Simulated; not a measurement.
# HgSe (model cell, started as layered BN type): phonons and vibrational spectra

How does HgSe (model cell, started as layered BN type) vibrate, and is this structure a minimum?

Method: DFT PBE, scalar-relativistic, plane waves, PAW; PAW set soft_1.

The structure was built from a prototype and need not be the compound's stable phase.

### 1. The structure

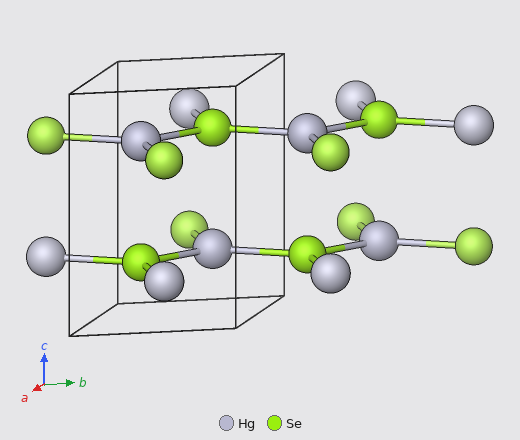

Start, viewed slightly off an axis; mercury light grey, selenium green. 1×2×1 cells are drawn. Some periodic images of atoms are drawn too.

### 2. Bringing the structure to rest

The cell and atoms are relaxed, since residual forces and stress would shift the frequencies.

Contents of input.yaml:

```yaml
crystal:
  lattice:
    - [4.78046, 0.0, 0.0]
    - [-2.39023, 4.14, 0.0]
    - [0.0, 0.0, 6.9]
  atoms:
    - { symbol: Hg, position: [0.333333, 0.666667, 0.25] }
    - { symbol: Hg, position: [0.666667, 0.333333, 0.75] }
    - { symbol: Se, position: [0.666667, 0.333333, 0.25] }
    - { symbol: Se, position: [0.333333, 0.666667, 0.75] }
kpoints:
  mp_grid: { grid: [12, 12, 6] }
hamiltonian:
  xc: pbe
  pseudopotentials: { kind: paw, paw: { folder: soft_1 } }
scf:
  occupations: { method: gaussian, width: 0.1 }
output:
  forces: true
  stress: true
  eigenvalues: true
relax:
  adjacent_minimum: "off"
  f_tol: 0.005
  max_steps: 80
  cell: { stress_tol: 0.05 }
```

Run with:

```console
> dft run input.yaml --threads 4 --pin off --max-ram 10240MiB --backend cpu --events-out ev --progress --plain --runs-dir out
```

Numbers of over 12 decimals in the logs are rounded to 6 here.

The log of the run:

```text
Warning: the atoms were moved onto the symmetric positions of the space group found under crystal.symmetry.tolerance 1.0e-5 (fractional; no operation is sought that the atoms, as they stand in a round, miss by more than twice it, and no atom is moved by as much as it), and the run uses the moved positions. Before a round's move an operation carried an atom to 4.78e-6 Å from where it should land, the largest such dist [...]
Engine: dft, aarch64-unknown-linux-gnu
Pseudopotentials: kind: paw
Pseudopotential: Hg, paw, valence charge 20, recommended cutoff 420 eV (normal), soft_1/Hg.paw
Pseudopotential: Se, paw, valence charge 16, recommended cutoff 420 eV (normal), soft_1/Se.paw
Functional definition: PBE
  parameter kappa = 0.804
  parameter beta = 0.066725
  exchange = pbe_x(kappa = kappa, mu = beta*pi^2/3)
  correlation = pbe_c(beta = beta)
Crystal: 4 atoms, lattice volume = 136.559 Å³
Basis set: ecut = 420 eV, 2585 PW (Γ), exchange–correlation on 64×64×96 points (8 copies of the dense FFT grid, shifted against one another)
Bands: 44, of which v1, the nominal top of the filled ones, is band 36 counted from 1 (35 counted from 0)
Symmetry: 24 space group operations
Space group: P63/mmc (ITA 194), of the structure as read, at distance tolerance 5.1e-5 Å
k-points: 76 of 864
Non-local potential: Hg, projectors of the file, l = 0: 3, l = 1: 2, l = 2: 2, l = 3: 1
Non-local potential: Se, projectors of the file, l = 0: 2, l = 1: 2, l = 2: 3, l = 3: 1
PAW form: soft (Blöchl's): semilocal exchange-correlation on the pseudo side does not see the compensation charge
PAW one-centre angular grid: Hg, 590 points (default); XC on 64 Gauss nodes
PAW one-centre angular grid: Se, 590 points (default); XC on 64 Gauss nodes
Initial density: superposition of atomic densities (chi_scale 0.1, normalization cell, long waves kept (reshape's long-wave potential 0.00 eV rms))
Initial wavefunctions: pseudopotential atomic-orbital guess
Functional: x = pbe(κ = 0.804, μ = 0.219515), c = pbe(β = 0.066725)
SCF iter   1: F=—  HF=-38569.879000 eV  |F-HF|=—  |Δ(HF+E_count)|=         —  Δρ=2.96e-2  dr2=1.05e0  ethr=3.10e-3  ⟨swp⟩=6.7  Hψ=12458  notcnv=0  defer=24
preconditioner: auto → LDOS  [insulator: Δε(μ)=0.220 eV  Ē_g=10.551 eV  σ=0.100 eV  W_gap=0.62  n_scr=34 (ndim 8)  ℏωp=19.1 eV  f_vac=0.212  D(μ)=1.38/eV (n_scr^D=2)  ε∞_Penn≈4.3  β→1.0]
SCF iter   2: F=—  HF=-38569.740627 eV  |F-HF|=—  |Δ(HF+E_count)|=   1.38e-1  Δρ=2.01e-2  dr2=6.86e-1  ethr=1.46e-3  ⟨swp⟩=3.0  Hψ=7320  notcnv=0  defer=209
SCF iter   3: F=—  HF=-38569.520266 eV  |F-HF|=—  |Δ(HF+E_count)|=   2.20e-1  Δρ=3.57e-3  dr2=1.64e-2  ethr=9.53e-4  ⟨swp⟩=4.0  Hψ=7391  notcnv=0  defer=209
SCF iter   4: F=—  HF=-38569.515936 eV  |F-HF|=—  |Δ(HF+E_count)|=   4.33e-3  Δρ=4.98e-4  dr2=3.04e-4  ethr=2.28e-5  ⟨swp⟩=2.1  Hψ=6007  notcnv=0  defer=209
SCF iter   5: F=—  HF=-38569.516034 eV  |F-HF|=—  |Δ(HF+E_count)|=   9.86e-5  Δρ=1.74e-4  dr2=2.55e-5  ethr=4.23e-7  ⟨swp⟩=2.0  Hψ=5400  notcnv=0  defer=209
SCF iter   6: F=—  HF=-38569.516075 eV  |F-HF|=—  |Δ(HF+E_count)|=   4.03e-5  Δρ=4.10e-5  dr2=1.43e-6  ethr=3.55e-8  ⟨swp⟩=2.0  Hψ=5803  notcnv=0  defer=209
SCF iter   7: F=-38569.516077 eV  HF=-38569.516077 eV  |F-HF|=1.54e-7  |Δ(HF+E_count)|=   2.05e-6  Δρ=9.62e-6  dr2=7.00e-8  ethr=1.39e-10  ⟨swp⟩=10.8  Hψ=17228  notcnv=0
SCF 1 converged in 7 iterations: F = -38569.516077 eV  dr2 = 7.00e-8
  greatest PAW one-centre occupation: 1.000 electrons in one spin orbital (limit 2), on the Hg atom at site 1 (counted from 0), in its partial waves of l = 0
relax step   1: F+E_penalty+E_count = -38569.51607677 eV  Δ(F+E_penalty+E_count) = +0.000e0 eV  max|allowed force component| = 1.758e-16 eV/Å  Δτ_max = 0.0000 Å  P = -3.712 GPa  Ω = 136.559 Å³  (7 SCF iters, dr2 threshold 1.00e-7 eV, accepted)
Crystal: 4 atoms, lattice volume = 117.372 Å³
Basis set: ecut = 420 eV, 2307 PW (Γ), exchange–correlation on 64×64×96 points (8 copies of the dense FFT grid, shifted against one another)
Initial density: handed on by an earlier stage of this run
Initial wavefunctions: those handed on with the density
iter 1 solved again at ethr=1.19e-5 eV; its pass at ethr=3.10e-3 eV (dr2=8.56e-3 eV) is discarded
SCF iter   1: F=—  HF=-38569.706902 eV  |F-HF|=—  |Δ(HF+E_count)|=         —  Δρ=3.52e-3  dr2=8.73e-3  ethr=1.19e-5  ⟨swp⟩=1.8  Hψ=18561  notcnv=0
preconditioner: auto → none  [metal: Δε(μ)=0.040 eV  Ē_g=10.990 eV  σ=0.100 eV  W_gap=0.22  n_scr=34 (ndim 8)  ℏωp=20.6 eV  f_vac=0.174  D(μ)=0.41/eV (n_scr^D=0)]
SCF iter   2: F=—  HF=-38569.705739 eV  |F-HF|=—  |Δ(HF+E_count)|=   1.16e-3  Δρ=1.54e-3  dr2=1.64e-3  ethr=1.19e-5  ⟨swp⟩=2.3  Hψ=4635  notcnv=0
SCF iter   3: F=—  HF=-38569.705883 eV  |F-HF|=—  |Δ(HF+E_count)|=   1.44e-4  Δρ=6.54e-4  dr2=5.72e-4  ethr=2.28e-6  ⟨swp⟩=2.0  Hψ=4711  notcnv=0
SCF iter   4: F=—  HF=-38569.705749 eV  |F-HF|=—  |Δ(HF+E_count)|=   1.34e-4  Δρ=8.94e-5  dr2=5.00e-6  ethr=7.94e-7  ⟨swp⟩=2.0  Hψ=4563  notcnv=0
SCF iter   5: F=—  HF=-38569.705770 eV  |F-HF|=—  |Δ(HF+E_count)|=   2.11e-5  Δρ=2.81e-5  dr2=5.60e-7  ethr=6.94e-9  ⟨swp⟩=2.0  Hψ=5815  notcnv=0
SCF iter   6: F=-38569.705770 eV  HF=-38569.705770 eV  |F-HF|=4.25e-8  |Δ(HF+E_count)|=   3.07e-7  Δρ=6.79e-6  dr2=2.60e-8  ethr=5.56e-10  ⟨swp⟩=6.0  Hψ=14566  notcnv=0
SCF 2 converged in 6 iterations: F = -38569.705770 eV  dr2 = 2.60e-8
relax step   2: F+E_penalty+E_count = -38569.70577014 eV  Δ(F+E_penalty+E_count) = -1.897e-1 eV  max|allowed force component| = 3.238e-16 eV/Å  Δτ_max = 0.0000 Å  P = +1.453 GPa  Ω = 117.372 Å³  energy of the carried Pulay correction = +3.274e-3 eV  (6 SCF iters, dr2 threshold 4.00e-7 eV, accepted)
Crystal: 4 atoms, lattice volume = 122.404 Å³
Basis set: ecut = 420 eV, 2393 PW (Γ), exchange–correlation on 64×64×96 points (8 copies of the dense FFT grid, shifted against one another)
iter 1 solved again at ethr=8.30e-7 eV; its pass at ethr=3.10e-3 eV (dr2=5.98e-4 eV) is discarded
SCF iter   1: F=—  HF=-38569.720445 eV  |F-HF|=—  |Δ(HF+E_count)|=         —  Δρ=1.02e-3  dr2=7.77e-4  ethr=8.30e-7  ⟨swp⟩=2.2  Hψ=17632  notcnv=0
preconditioner: auto → none  [metal: Δε(μ)=0.094 eV  Ē_g=10.822 eV  σ=0.100 eV  W_gap=0.48  n_scr=34 (ndim 8)  ℏωp=20.1 eV  f_vac=0.193  D(μ)=0.56/eV (n_scr^D=0)]
SCF iter   2: F=—  HF=-38569.720344 eV  |F-HF|=—  |Δ(HF+E_count)|=   1.01e-4  Δρ=4.40e-4  dr2=1.49e-4  ethr=8.30e-7  ⟨swp⟩=2.0  Hψ=4261  notcnv=0
SCF iter   3: F=—  HF=-38569.720395 eV  |F-HF|=—  |Δ(HF+E_count)|=   5.13e-5  Δρ=1.94e-4  dr2=5.28e-5  ethr=2.06e-7  ⟨swp⟩=2.0  Hψ=4714  notcnv=0
SCF iter   4: F=—  HF=-38569.720383 eV  |F-HF|=—  |Δ(HF+E_count)|=   1.24e-5  Δρ=2.66e-5  dr2=5.96e-7  ethr=7.34e-8  ⟨swp⟩=2.0  Hψ=4562  notcnv=0
SCF iter   5: F=-38569.720383 eV  HF=-38569.720383 eV  |F-HF|=5.33e-8  |Δ(HF+E_count)|=   1.88e-7  Δρ=9.99e-6  dr2=7.07e-8  ethr=5.56e-10  ⟨swp⟩=5.8  Hψ=14376  notcnv=0
SCF 3 converged in 5 iterations: F = -38569.720383 eV  dr2 = 7.07e-8
relax step   3: F+E_penalty+E_count = -38569.72038329 eV  Δ(F+E_penalty+E_count) = -1.461e-2 eV  max|allowed force component| = 1.023e-16 eV/Å  Δτ_max = 0.0000 Å  P = -0.364 GPa  Ω = 122.404 Å³  energy of the carried Pulay correction = +2.337e-3 eV  (5 SCF iters, dr2 threshold 4.00e-7 eV, accepted)
[...]
relax step   4: F+E_penalty+E_count = -38569.72190417 eV  Δ(F+E_penalty+E_count) = -1.521e-3 eV  max|allowed force component| = 3.704e-16 eV/Å  Δτ_max = 0.0000 Å  P = -0.015 GPa  Ω = 121.522 Å³  energy of the carried Pulay correction = +2.500e-3 eV  (4 SCF iters, dr2 threshold 4.00e-7 eV, accepted)
[...]
relax step   5: F+E_penalty+E_count = -38569.72196884 eV  Δ(F+E_penalty+E_count) = -6.467e-5 eV  max|allowed force component| = 1.480e-16 eV/Å  Δτ_max = 0.0000 Å  P = +0.013 GPa  Ω = 121.547 Å³  energy of the carried Pulay correction = +2.497e-3 eV  (6 SCF iters, accepted)
[...]
relax step   6: F+E_penalty+E_count = -38569.72199764 eV  Δ(F+E_penalty+E_count) = -2.881e-5 eV  max|allowed force component| = 7.401e-17 eV/Å  Δτ_max = 0.0000 Å  P = +0.020 GPa  Ω = 121.737 Å³  energy of the carried Pulay correction = +2.466e-3 eV  (7 SCF iters, accepted)
Basis set: ecut = 420 eV, 2393 PW (Γ), exchange–correlation on 64×64×90 points (8 copies of the dense FFT grid, shifted against one another)
Initial wavefunctions: pseudopotential atomic-orbital guess (no wavefunctions were taken with the density)
iter 1 solved again at ethr=1.87e-7 eV; its pass at ethr=3.10e-3 eV (dr2=1.35e-4 eV) is discarded
SCF iter   1: F=—  HF=-38569.719568 eV  |F-HF|=—  |Δ(HF+E_count)|=         —  Δρ=1.97e-4  dr2=7.76e-6  ethr=1.87e-7  ⟨swp⟩=3.0  Hψ=22208  notcnv=0
preconditioner: auto → none  [metal: Δε(μ)=0.120 eV  Ē_g=10.861 eV  σ=0.100 eV  W_gap=0.50  n_scr=34 (ndim 8)  ℏωp=20.2 eV  f_vac=0.188  D(μ)=0.44/eV (n_scr^D=0)]
SCF iter   2: F=—  HF=-38569.719582 eV  |F-HF|=—  |Δ(HF+E_count)|=   1.44e-5  Δρ=9.37e-5  dr2=1.78e-6  ethr=1.08e-8  ⟨swp⟩=2.0  Hψ=5644  notcnv=0
SCF iter   3: F=—  HF=-38569.719586 eV  |F-HF|=—  |Δ(HF+E_count)|=   3.44e-6  Δρ=2.45e-5  dr2=4.00e-7  ethr=2.47e-9  ⟨swp⟩=2.0  Hψ=4483  notcnv=0
SCF iter   4: F=—  HF=-38569.719586 eV  |F-HF|=—  |Δ(HF+E_count)|=   4.11e-8  Δρ=6.07e-6  dr2=1.81e-8  ethr=5.56e-10  ⟨swp⟩=2.0  Hψ=5923  notcnv=0
SCF iter   5: F=—  HF=-38569.719586 eV  |F-HF|=—  |Δ(HF+E_count)|=   1.02e-8  Δρ=2.07e-6  dr2=1.28e-9  ethr=2.51e-11  ⟨swp⟩=2.0  Hψ=4800  notcnv=0
SCF iter   6: F=-38569.719586 eV  HF=-38569.719586 eV  |F-HF|=8.00e-11  |Δ(HF+E_count)|=   2.27e-9  Δρ=3.36e-7  dr2=3.15e-11  ethr=1.00e-12  ⟨swp⟩=3.7  Hψ=15231  notcnv=0
SCF 7 converged in 6 iterations: F = -38569.719586 eV  dr2 = 3.15e-11
relax step   7: F+E_penalty+E_count = -38569.71958562 eV  Δ(F+E_penalty+E_count) = +2.412e-3 eV  max|allowed force component| = 2.220e-16 eV/Å  Δτ_max = 0.0000 Å  P = +0.015 GPa  Ω = 121.737 Å³  stress off target by 1.77e-2 GPa  SCF on the basis re-selected at this cell (its energy is not comparable with the rows above)  (6 SCF iters)
basis re-selected at this cell: Δ(F+E_penalty+E_count) = +2.412e-3 eV, ΔP = -0.005 GPa vs the last step (what re-selecting the basis moved, of the pressure what is left beyond the Pulay correction that the steps carried, after the strain that the cell walked since its last selection, with what the two solves' SCF thresholds leave and, on support functions, any second-order correction that the steps lacked; it is no measure of the basis error at this ecutwfc). The dense FFT grid was sized anew with the basis: this SCF ran on 32×32×45 points, the steps before it on 32×32×48, so part of this shift can come from that change (see relax.cell in the input reference). [rest of the remark cut]
SCF converged after 6 iterations
Free energy (F): -38569.719586 eV
Harris-Foulkes:  -38569.719586 eV  (|F-HF|=8.00e-11)
Internal energy: -38569.717365 eV  (E = F + TS)
E sigma→0 (E₀):  -38569.718476 eV
Entropy (-TS):   -0.002220 eV (-0.555 meV/atom)
Fermi energy:    7.231282 eV
--- Per-component energies (eV) ---
  E_band       = -1824.187887
  E_kinetic    = 1368.533549
  E_local      = -12322.837980  (includes V_loc(G=0)·N_el)
  E_nonlocal   = -541.904766
  E_hartree    = 5818.038088
  E_xc         = -588.561418
  E_vxc        = -676.738940  (∫ρ·V_xc dr)
  E_paw        = -24174.853879  (= ΣΔE_a)
  E_vpaw       = -1287.315989  (= ΣTr[D̂ρ^β])
  E_aug_tail   = 0.000206  (compensation charges beyond the density's cutoff)
  E_ewald      = -8128.131164
  E_smearing   = -0.002220  (= −TS)
  E_closure    = -0.000000  (closes the sum)
  Σ components = -38569.719586   (vs F -38569.719586, Δ=0.00e0)
--- Forces (eV/Å), atoms counted from 1 ---
  atom   1  Hg     0.00000000    -0.00000000     0.00000000
  atom   2  Hg     0.00000000     0.00000000     0.00000000
  atom   3  Se     0.00000000     0.00000000     0.00000000
  atom   4  Se     0.00000000    -0.00000000     0.00000000
  max |Σ_I F_I| component: 0.00e0 eV/Å
--- Stress (GPa, compression-positive) ---
        0.017675       0.000000       0.000000
        0.000000       0.017675       0.000000
        0.000000       0.000000       0.010297
  P = ⅓ Tr σ = 0.0152 GPa (0.152 kbar)
--- Band table (eV; the first three rows and the last of 76) ---
  k-point 0: bands = [... 32 lower, 6.3346, 6.6391, 6.6391, 7.0461, 7.2213, 7.2213, 12.6983, 12.6983, ... 4 higher]
  k-point 1: bands = [... 32 lower, 6.4685, 6.6798, 6.6798, 7.1850, 7.1850, 7.5039, 12.7037, 12.7037, ... 4 higher]
  k-point 2: bands = [... 32 lower, 6.7901, 6.7901, 7.0283, 7.0830, 7.0830, 7.9348, 12.7613, 12.7613, ... 4 higher]
  k-point 75: bands = [... 32 lower, 4.5502, 4.5502, 7.1406, 7.1406, 11.0566, 11.0566, 11.1782, 11.1782, ... 4 higher]
--- Relaxed structure (6 steps of the walk, 6 accepted, 1 SCFs on fresh bases) ---
  F+E_penalty+E_count = -38569.71958562 eV   max|allowed force component| = 2.220e-16 eV/Å   (the final SCF, on the basis selected at the relaxed cell)
  cell:  # Å, volume = 121.7371 Å³
    - [4.582857, 0.0, 0.0]
    - [-2.291428, 3.968871, 0.0]
    - [0.0, 0.0, 6.692985]
  atoms:
    - { symbol: Hg, position: [0.333333, 0.666667, 0.25] }
    - { symbol: Hg, position: [0.666667, 0.333333, 0.75] }
    - { symbol: Se, position: [0.666667, 0.333333, 0.25] }
    - { symbol: Se, position: [0.333333, 0.666667, 0.75] }
```

Elapsed: 34 s, on 4 threads of Arm Neoverse V2, shared host; peak memory 0.68 GiB; 2.2 min of CPU time.

Relaxation path:

```tsv
step	energy less that of the first step (eV)	largest force component (eV/Å)	pressure (GPa)	volume (Å³)
1	0.0000	0.0000	-3.71	136.56
2	-0.1897	0.0000	1.45	117.37
3	-0.2043	0.0000	-0.36	122.40
4	-0.2058	0.0000	-0.02	121.52
5	-0.2059	0.0000	0.01	121.55
6	-0.2059	0.0000	0.02	121.74
7*	-0.2035	0.0000	0.02	121.74
```

Relaxation steps marked * repeat the geometry before them on a plane-wave basis chosen anew for their cell, so energy and pressure can jump there.

The run keeps the 24 symmetry operations that it works with, so distortions that break them were not tested.

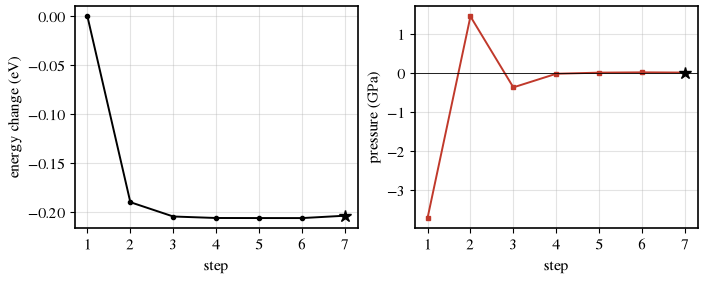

Energy and pressure along the relaxation. Stars mark steps on a basis chosen anew.

```tsv
conventional cell, symmetrised	before	after	change
a (Å)	4.780	4.583	-4.1 %
b (Å)	4.780	4.583	-4.1 %
c (Å)	6.900	6.693	-3.0 %
volume (Å³/atom)	34.14	30.43	-10.9 %
```

The relaxed structure:

```xyz
4
Lattice="4.5829 0.0000 0.0000 -2.2914 3.9689 0.0000 0.0000 0.0000 6.6930" Properties=species:S:1:pos:R:3 pbc="T T T"
Hg    0.0000    2.6459    1.6732
Hg    2.2914    1.3230    5.0197
Se    2.2914    1.3230    1.6732
Se    0.0000    2.6459    5.0197
```

This step gave:

- pressure: 0.01522 GPa
- volume per atom: 30.43 Å³
- gap on the k-mesh: 0 eV

In this step the volume went from 34.14 to 30.43 Å³/atom.

### 3. Relaxation

The relaxation is repeated from its end on the same settings, as a check that it has come to rest.

input.yaml, the sections that differ from step 2:

```yaml
crystal:
  lattice:
    - [4.5828569593, 0.0, 0.0]
    - [-2.2914284797, 3.9688705487, 0.0]
    - [0.0, 0.0, 6.6929850901]
  atoms:
    - { symbol: Hg, position: [0.3333333333, 0.6666666667, 0.25] }
    - { symbol: Hg, position: [0.6666666667, 0.3333333333, 0.75] }
    - { symbol: Se, position: [0.6666666667, 0.3333333333, 0.25] }
    - { symbol: Se, position: [0.3333333333, 0.6666666667, 0.75] }
output:
  forces: true
  stress: true
  eigenvalues: true
  write_density: true
  write_potential: true
  elf: true
  volumetric_format: npy
# kpoints, hamiltonian, scf, relax: as in step 2
```

The log of the run:

```text
[...]
Crystal: 4 atoms, lattice volume = 121.737 Å³
Basis set: ecut = 420 eV, 2393 PW (Γ), exchange–correlation on 64×64×90 points (8 copies of the dense FFT grid, shifted against one another)
Bands: 44, of which v1, the nominal top of the filled ones, is band 36 counted from 1 (35 counted from 0)
Symmetry: 24 space group operations
[...]
k-points: 76 of 864
[...]
--- Relaxed structure (1 steps of the walk, 1 accepted, 1 SCFs on fresh bases) ---
[...]
cell:  # Å, volume = 121.7371 Å³
    - [4.582857, 2.886752339811165e-11, 0.0]
    - [-2.291428, 3.968871, 0.0]
    - [0.0, 0.0, 6.6929850901]
  atoms:
    - { symbol: Hg, position: [0.333333, 0.666667, 0.250000] }
    - { symbol: Hg, position: [0.666667, 0.333333, 0.750000] }
    - { symbol: Se, position: [0.666667, 0.333333, 0.250000] }
    - { symbol: Se, position: [0.333333, 0.666667, 0.750000] }
[key lines of the parts left out:]
SCF converged after 5 iterations
Free energy (F): -38569.719586 eV
Fermi energy:    7.231282 eV
P = ⅓ Tr σ = 0.0152 GPa (0.152 kbar)
```

Run time: 12 s. Hardware: 4 threads; peak memory 0.64 GiB; 47 s of CPU time.

Little changed from the start: no atom moved by 0.005 Å and no cell edge by 0.1 %.

In this step the volume went from 30.43 to 30.43 Å³/atom.

### 4. Tight relaxation

Phonons need a cell at rest on their own settings, so the relaxation is repeated with tight tolerances on forces and stress on the k mesh and occupations of the first response run.

input.yaml, the sections that differ from step 3:

```yaml
scf:
  occupations: { method: methfessel_paxton, width: 0.2 }
output:
  forces: true
  stress: true
  eigenvalues: true
relax:
  adjacent_minimum: "off"
  f_tol: 0.001
  max_steps: 60
  cell: { stress_tol: 0.01 }
# crystal, kpoints, hamiltonian: as in step 3
```

The log of the run:

```text
[...]
Crystal: 4 atoms, lattice volume = 121.737 Å³
Basis set: ecut = 420 eV, 2393 PW (Γ), exchange–correlation on 64×64×90 points (8 copies of the dense FFT grid, shifted against one another)
Bands: 44, of which v1, the nominal top of the filled ones, is band 36 counted from 1 (35 counted from 0)
Symmetry: 24 space group operations
[...]
k-points: 76 of 864
[...]
--- Relaxed structure (4 steps of the walk, 4 accepted, 1 SCFs on fresh bases) ---
[...]
cell:  # Å, volume = 121.6031 Å³
    - [4.584190, 2.887591838009324e-11, 0]
    - [-2.292095, 3.970025, 0]
    - [0, 0, 6.681727]
  atoms:
    - { symbol: Hg, position: [0.333333, 0.666667, 0.250000] }
    - { symbol: Hg, position: [0.666667, 0.333333, 0.750000] }
    - { symbol: Se, position: [0.666667, 0.333333, 0.250000] }
    - { symbol: Se, position: [0.333333, 0.666667, 0.750000] }
[key lines of the parts left out:]
SCF converged after 4 iterations
Free energy (F): -38569.712011 eV
Fermi energy:    7.222458 eV
P = ⅓ Tr σ = 0.0005 GPa (0.005 kbar)
```

The job ended after 22 s (4 threads; peak memory 0.65 GiB).

Relaxation path:

```tsv
step	energy less that of the first step (eV)	largest force component (eV/Å)	pressure (GPa)	volume (Å³)
1	0.0000	0.0000	-0.01	121.74
2	0.0000	0.0000	0.01	121.67
3	0.0000	0.0000	-0.01	121.60
4	0.0000	0.0000	0.00	121.60
5*	0.0000	0.0000	0.00	121.60
```

Relaxation steps marked * repeat the geometry before them on a plane-wave basis chosen anew for their cell, so energy and pressure can jump there.

Forces are held to the 24 operations that the run works with; a distortion that breaks them can't arise in this run.

```tsv
conventional cell, symmetrised	before	after	change
a (Å)	4.583	4.584	+0.0 %
b (Å)	4.583	4.584	+0.0 %
c (Å)	6.693	6.682	-0.2 %
volume (Å³/atom)	30.43	30.40	-0.1 %
```

The relaxed structure:

```xyz
4
Lattice="4.5842 0.0000 0.0000 -2.2921 3.9700 0.0000 0.0000 0.0000 6.6817" Properties=species:S:1:pos:R:3 pbc="T T T"
Hg    0.0000    2.6467    1.6704
Hg    2.2921    1.3233    5.0113
Se    2.2921    1.3233    1.6704
Se    0.0000    2.6467    5.0113
```

Numbers from this step:

```
pressure        : 4.82e-4 GPa
volume per atom : 30.40 Å³
```

The forces vanish by symmetry and the pressure is 0.000 GPa, within the tolerances set. The cell now holds 30.40 Å³/atom.

(Continued in part 2 of 2.)

[Logs are printed without paths, hosts, clocks, repeated set-up lines and the standing remarks that a program may print on its own settings, such as how far it seeks lower states.]

[Hosts, paths, dates, database ids (printed as entryN), source tags and the programs' standing remarks are cut or masked in the printed files.]
